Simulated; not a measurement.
A series of calculations on CH5Al

## 1. Relaxation

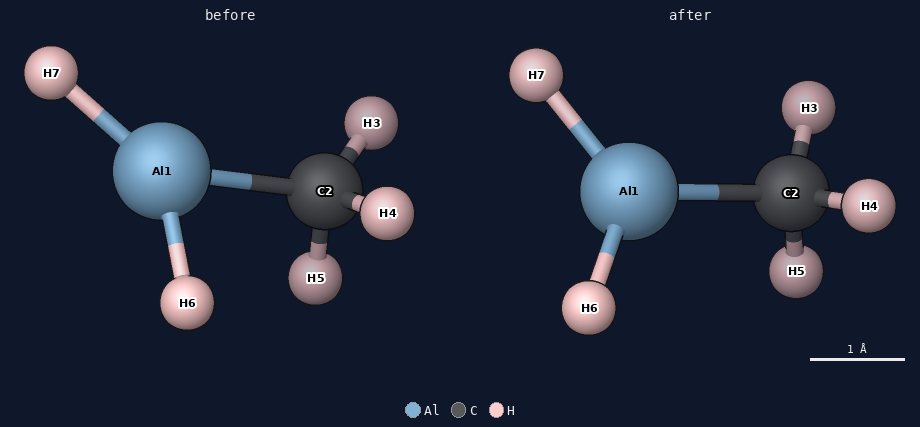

The structure of CH5Al before (left) and after (right) a relaxation, at one scale.

A ball-and-stick model, seen at a tilt.

The run was meant to prepare an end point of a later path (reaction) calculation, from a guessed geometry; whether the relaxed structure still is that end point isn't judged here.

Computed with an electronic-structure code, RHF/6-31G*. Settings: no spin polarisation; force threshold 0.03 eV/Å; at most 50 steps.

Q: Summarise the run.

A: The atom that moves furthest after the best rigid fit is H6 (0.73 Å). By element the largest moves are H 0.73 Å, Al 0.24 Å, C 0.08 Å. Some distances before and after: Al1–H6 1.550 → 1.589 Å, Al1–C2 1.946 → 1.972 Å, Al1–H7 1.577 → 1.589 Å. Among the angles between lasting bonds that change: C2–Al1–H6 84.8° → 120.0°, C2–Al1–H7 140.0° → 121.4°, H6–Al1–H7 135.2° → 118.6°. The energy falls by 15.9 kcal/mol in 6 geometry steps. Largest force component: 1.8 eV/Å at the start, 0.0067 eV/Å at the end. The run took 4.2 s on 1 thread of Arm Neoverse V1, with other jobs on the host, peak memory 0.092 GiB.

Limits of the set-up: Hartree-Fock leaves out electron correlation.

## 2. Relaxation

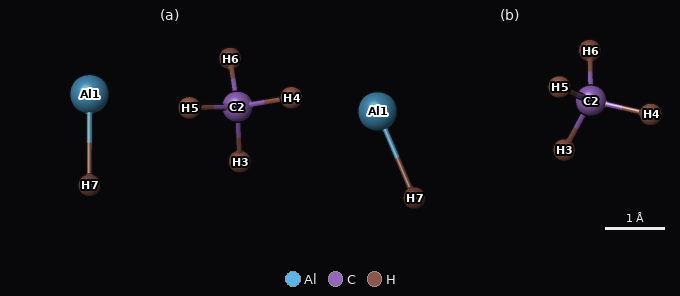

The structure of CH5Al before (left) and after (right) a relaxation, at one scale.

The picture is a ball-and-stick view, seen at a tilt.

The run was meant to prepare an end point of a later path (reaction) calculation, from a guessed geometry; whether the relaxed structure still is that end point isn't judged here.

Theory: RHF/6-31G*. Set-up: no spin polarisation; force threshold 0.03 eV/Å; at most 50 steps.

Summarise the run.

Answer. The energy falls by 0.125 eV in 21 geometry steps. Largest force component: 0.42 eV/Å at the start, 0.014 eV/Å at the end. The forces were under the threshold at step 7 (counted from 0), but the run went on from there. The largest move after the best rigid fit is that of Al1, 1.06 Å. Largest moves by element: Al 1.06 Å, H 0.76 Å, C 0.35 Å. Some distances before and after: C2–H6 1.096 → 1.084 Å.

Limits of the set-up: the start holds two separate molecules, 2.7 Å apart at their closest, whose relative position is a soft coordinate and is computed without a dispersion correction; Hartree-Fock leaves out electron correlation.

## 3. Path

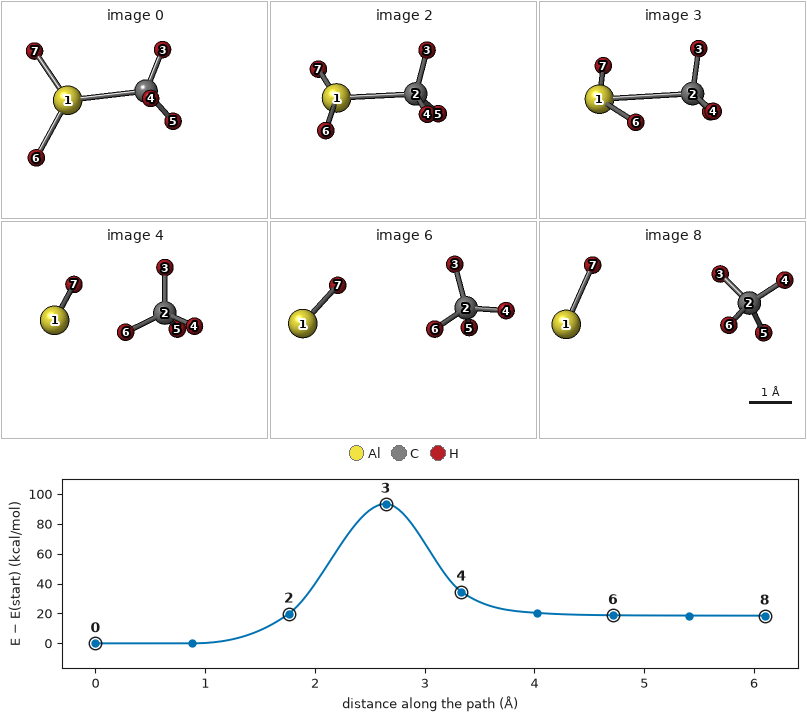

A search for the minimum-energy path of CH₅Al by the nudged elastic band. Images are numbered from 0 (start) to 8 (end). A ball-and-stick model, seen at a tilt.

All numbers below come from an electronic-structure code, RHF/6-31G*. Run with 7 movable images; climbing image; force threshold 0.05 eV/Å; iteration limit 60; starting path through a guess of the saddle point.

**Describe the mechanism and the energy profile.**

Breaking: Al1–C2 (1.97 → 2.27 at the top → 4.51 Å), Al1–H6 (1.59 → 1.57 at the top → 4.27 Å). Forming: C2–H6 (3.09 → 1.70 at the top → 1.08 Å). Forward barrier 93.4 kcal/mol, backward barrier 74.9 kcal/mol, with image 3 at the top; the reaction energy is +18.5 kcal/mol. The band converged in 15 iterations. The largest component of the band force went from 17 to 0.036 eV/Å. The climbing image converged on the top of the path. Its vibrational analysis gives one imaginary mode (1746i cm⁻¹), as a transition state must have.

Limits of the set-up: Hartree-Fock leaves out electron correlation.
